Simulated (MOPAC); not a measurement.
**SiH3S: property calculation**

The run: property calculation of SiH3S, multiplicity 2. Method and program: PM7, ROHF, dispersion built in, in an applied electric field, COSMO solvent (MOPAC 23.2.5).

The geometry comes from this level: PBE0-D4/def2-TZVP.

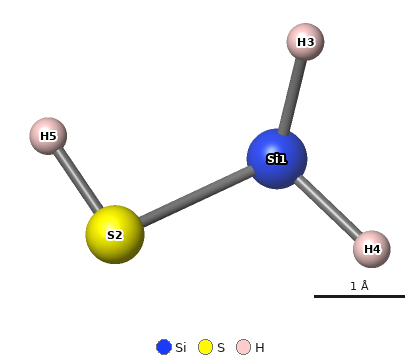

**Figure 1.** The structure (ball-and-stick view, seen on its broad side; atoms are numbered from 1 in the order of the input). Bond lengths as drawn: H–S 1.34 Å, H–Si 1.49 Å and S–Si 2.13 Å.

Input file (run.mop)
```
PM7 EPS=20 DOUBLET OPEN(1,1) DISP FIELD=(1.0,0.1,-0.5) 1SCF RHF MULLIK RSOLV=1.0 SUPER NSPA=162 THREADS=1 AUX(PRECISION=6)


Si -0.09630 1 -0.69400 1 -0.30930 1
S   0.27310 1  1.40600 1 -0.29450 1
H  -0.09450 1 -1.25680 1  1.07300 1
H  -1.44030 1 -0.84320 1 -0.92990 1
H   1.40780 1  1.31430 1  0.41930 1
```

File mol.sdf
```

     RDKit          3D

  5  4  0  0  0  0  0  0  0  0999 V2000
   -0.0963   -0.6940   -0.3093 Si  0  0  0  0  0  3  0  0  0  0  0  0
    0.2731    1.4060   -0.2945 S   0  0  0  0  0  0  0  0  0  0  0  0
   -0.0945   -1.2568    1.0730 H   0  0  0  0  0  0  0  0  0  0  0  0
   -1.4403   -0.8432   -0.9299 H   0  0  0  0  0  0  0  0  0  0  0  0
    1.4078    1.3143    0.4193 H   0  0  0  0  0  0  0  0  0  0  0  0
  2  1  1  0
  3  1  1  0
  4  1  1  0
  5  2  1  0
M  RAD  1   1   2
M  END
$$$$
```

Launch command:
```bash
obabel mol.sdf -omop -xk "PM7 EPS=20 DOUBLET OPEN(1,1) DISP FIELD=(1.0,0.1,-0.5) 1SCF RHF MULLIK RSOLV=1.0 SUPER NSPA=162 THREADS=1 AUX(PRECISION=6)" -O run.mop
mopac run.mop
```

Log
```
MOPAC v23.2.5
PM7 CALCULATION RESULTS

 *  PM7        - The PM7 Hamiltonian to be used
 *  DOUBLET    - SPIN STATE DEFINED AS A DOUBLET
 *  FIELD      - AN EXTERNAL ELECTRIC FIELD IS TO BE USED
 *  RHF        - RESTRICTED HARTREE-FOCK CALCULATION
 *  OPEN(M,N)  - THERE ARE 1 ELECTRONS IN 1 LEVELS
 *  EPS=20     - USE COSMO IMPLICIT SOLVATION MODEL
 *  RSOLV=  1.000
 *  NSPA=  162
 *  1SCF       - DO 1 SCF AND THEN STOP
 *  THREADS=1  - MULTI-THREADING NOT USED
 *  AUX        - OUTPUT AUXILIARY INFORMATION
 *  DISP       - PRINT DISPERSION AND HYDROGEN BOND ENERGIES
 *  SUPER      - PRINT SUPERDELOCALIZABILITIES
 *  MULLIK     - THE MULLIKEN ANALYSIS TO BE PERFORMED
PM7 EPS=20 DOUBLET OPEN(1,1) DISP FIELD=(1.0,0.1,-0.5) 1SCF RHF MULLIK RSOLV=1.0 SUPER NSPA=162 THREADS=1 AUX(PRECISION=6)

   ATOM   CHEMICAL          X               Y               Z
  NUMBER   SYMBOL      (ANGSTROMS)     (ANGSTROMS)     (ANGSTROMS)

     1      Si         -0.09630000  *  -0.69400000  *  -0.30930000  *
     2       S          0.27310000  *   1.40600000  *  -0.29450000  *
     3       H         -0.09450000  *  -1.25680000  *   1.07300000  *
     4       H         -1.44030000  *  -0.84320000  *  -0.92990000  *
     5       H          1.40780000  *   1.31430000  *   0.41930000  *

          CARTESIAN COORDINATES

    NO.       ATOM           X           Y           Z

     1        Si         -0.0963     -0.6940     -0.3093
     2         S          0.2731      1.4060     -0.2945
     3         H         -0.0945     -1.2568      1.0730
     4         H         -1.4403     -0.8432     -0.9299
     5         H          1.4078      1.3143      0.4193

           Empirical Formula: H3 Si S  =     5 atoms

      MOLECULAR POINT GROUP   :   C1

 DOUBLET STATE CALCULATION

      THERE ARE    6 DOUBLY FILLED LEVELS

      RHF CALCULATION, NO. OF DOUBLY OCCUPIED LEVELS = 6

                       NO. OF SINGLY OCCUPIED LEVELS =    1

          THE ELECTRIC FIELD IS   1.00000   0.10000  -0.50000 VOLTS/ANGSTROM

 -------------------------------------------------------------------------------
 PM7 EPS=20 DOUBLET OPEN(1,1) DISP FIELD=(1.0,0.1,-0.5) 1SCF RHF MULLIK RSOLV=1.0 SUPER NSPA=162 THREADS=1 AUX(PRECISION=6)

     1SCF WAS SPECIFIED, SO BFGS WAS NOT USED
     SCF FIELD WAS ACHIEVED

                              PM7 CALCULATION

          FINAL HEAT OF FORMATION =         12.91590 KCAL/MOL =      54.04014 KJ/MOL

          TOTAL ENERGY            =      -7336.89348 KCAL/MOL = ELECTRONIC ENERGY + CORE-CORE REPULSION + SOLVATION ENERGY
          ENERGY OF ATOMS         =       7349.84965 KCAL/MOL
                              SUM =         12.95617 KCAL/MOL
          DISPERSION ENERGY       =         -0.04027 KCAL/MOL
                              SUM =         12.91590 KCAL/MOL = FINAL HEAT OF FORMATION

          VAN DER WAALS AREA      =        102.26 SQUARE ANGSTROMS

          TOTAL ENERGY            =       -318.15781 EV
          ELECTRONIC ENERGY       =       -237.16390 EV
          CORE-CORE REPULSION     =        -80.99392 EV

          DIELECTRIC ENERGY       =         -0.28008 EV
          COSMO AREA              =        102.26 SQUARE ANGSTROMS
          COSMO VOLUME            =         89.87 CUBIC ANGSTROMS

          IONIZATION POTENTIAL    =          9.619657 EV          STATE:   1 DOUBLET A
          HOMO (SOMO) LUMO (EV)   =      -10.619 ( -5.558) -1.561
          NO. OF FILLED LEVELS    =          6
          AND NO. OF OPEN LEVELS  =          1
          MOLECULAR WEIGHT        =         63.1692         POINT GROUP:  C1

          MOLECULAR DIMENSIONS (Angstroms)

            Atom       Atom       Distance
            H     5    H     4     3.81927
            H     3    S     2     2.72360
            H     3   Si     1     0.66371

          SCF CALCULATIONS        =          2

          WALL-CLOCK TIME         =      0.016 SECONDS
          COMPUTATION TIME        =      0.018 SECONDS

   ATOM   CHEMICAL          X               Y               Z
  NUMBER   SYMBOL      (ANGSTROMS)     (ANGSTROMS)     (ANGSTROMS)

     1      Si         -0.09630000  *  -0.69400000  *  -0.30930000  *
     2       S          0.27310000  *   1.40600000  *  -0.29450000  *
     3       H         -0.09450000  *  -1.25680000  *   1.07300000  *
     4       H         -1.44030000  *  -0.84320000  *  -0.92990000  *
     5       H          1.40780000  *   1.31430000  *   0.41930000  *

                             CARTESIAN COORDINATES

   1   Si       -0.096300000    -0.694000000    -0.309300000
   2    S        0.273100000     1.406000000    -0.294500000
   3    H       -0.094500000    -1.256800000     1.073000000
   4    H       -1.440300000    -0.843200000    -0.929900000
   5    H        1.407800000     1.314300000     0.419300000

           Empirical Formula: H3 Si S  =     5 atoms

      MOLECULAR POINT GROUP   :   C1

                  EIGENVALUES
 -28.05116 -16.06808 -14.06851 -12.19266 -11.58544 -10.61867  -5.55787  -1.56110
  -1.06049  -0.96453  -0.87411  -0.84869   0.33336   2.31863   2.87563   6.61852
  20.41993  20.60644  20.76421  21.27173  21.32448

           SUPERDELOCALIZABILITIES

 Mulliken electronegativity:        8.088270
 Parr & Pople absolute hardness:    2.530396
 Schuurmann MO shift alpha:        -8.088270

 Ehomo:                           -10.618667
 Elumo:                            -5.557874

  a   n        Dn(r)        De(r)   q(r) - Z(r)

 Si   1    -1.354853    -0.656759    -3.091205
  S   2    -0.613450    -1.411594    -6.304031

 Total:    -1.968302    -2.068353

  a   n        piS(r)

 Si   1    -0.338134
  S   2    -0.237078

 Total:    -0.575212

  a   n       homo-1         homo         lumo       lumo+1

 Si   1    27.115287    10.699701    87.229757     0.924026
  S   2    63.853630    88.351904    11.059114    13.217630

              NET ATOMIC CHARGES AND DIPOLE CONTRIBUTIONS

  ATOM NO.   TYPE          CHARGE      No. of ELECS.   s-Pop       p-Pop       d-Pop
    1         Si           0.036490        3.9635     0.98440     2.88496     0.09415
    2          S          -0.452194        6.4522     1.87334     4.44712     0.13173
    3          H           0.106092        0.8939     0.89391
    4          H           0.123901        0.8761     0.87610
    5          H           0.185712        0.8143     0.81429
 DIPOLE           X         Y         Z       TOTAL
 POINT-CHG.    -0.260    -3.145     0.953     3.297
 HYBRID         0.698     0.831    -0.080     1.088
 SUM            0.438    -2.315     0.873     2.512

          ATOMIC ORBITAL ELECTRON POPULATIONS

     Atom    s        px        py        pz      x^2-y^2     xz        z^2       yz        xy
    1 Si   0.98440   1.08176   0.68277   1.12043   0.02737   0.01058   0.01982   0.02321   0.01316
    2  S   1.87334   1.34917   1.41906   1.67888   0.05136   0.04340   0.01122   0.01121   0.01454
    3  H   0.89391
    4  H   0.87610
    5  H   0.81429

           MULLIKEN POPULATION ANALYSIS

        MULLIKEN POPULATIONS AND CHARGES

      NO.  ATOM   POPULATION      CHARGE
        1   Si     3.536709      0.463291
        2    S     6.908124     -0.908124
        3    H     0.911732      0.088268
        4    H     0.887011      0.112989
        5    H     0.756425      0.243575

 *                    *
 * JOB ENDED NORMALLY *
 *                    *

 TOTAL JOB TIME:             0.02 SECONDS

 == MOPAC DONE ==
```

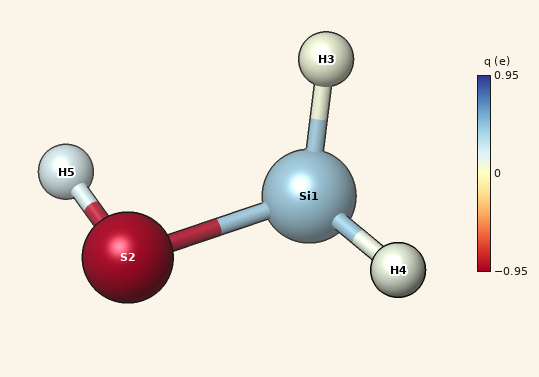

**Figure 2.** Mulliken charges, as the colour of each atom (ball-and-stick view, seen at a tilt; atoms are numbered from 1 in the order of the input). By element: Si +0.46, S −0.91 and H +0.09 to +0.24 e.

Key numbers

| quantity | value |
| --- | --- |
| outcome | converged |
| total energy | −11.692084 hartree |
| dispersion energy | −0.000064 hartree |
| heat of formation | 12.92 kcal/mol |
| basis functions | 21 |
| dipole moment | 2.51 D |
| hardware | 1 thread of Arm Neoverse V1, 24 GiB of memory available, shared host |
| peak memory | 0.12 GiB |

Remarks

Settings chosen away from the usual ones: eps; field; nspa; rsolv. MOPAC's energies along a path are heats of formation.
